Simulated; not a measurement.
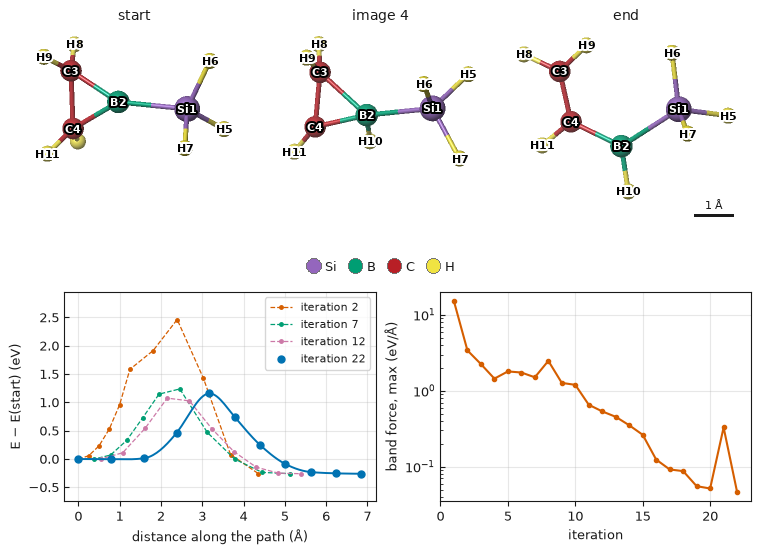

A search for the minimum-energy path of C₂H₇BSi by the nudged elastic band. Images are numbered from 0 (start) to 10 (end). The plot follows the band through its iterations. Style: ball-and-stick. Shown at a tilt.

These are results of RKS PBE/6-31G* in the program, not measurements. Set-up: 9 movable images; climbing image; force threshold 0.05 eV/Å; iteration limit 45; starting path through a guess of the saddle point.

Did the band converge, and can the barrier be trusted?

The result is final at these settings. The band converged in 22 iterations. The largest component of the band force went from 15 to 0.047 eV/Å. The climbing image converged on the top of the path. Its vibrational analysis gives one imaginary mode (715i cm⁻¹), as a transition state must have. The first iteration put the highest image at 6.46 eV. The energy climbs by 1.16 eV to image 4 and then falls by 1.42 eV, so the end point sits at −0.26 eV.

The run took 9.1 min on 1 thread of Arm Neoverse V1, with other jobs on the host, peak memory 0.15 GiB.
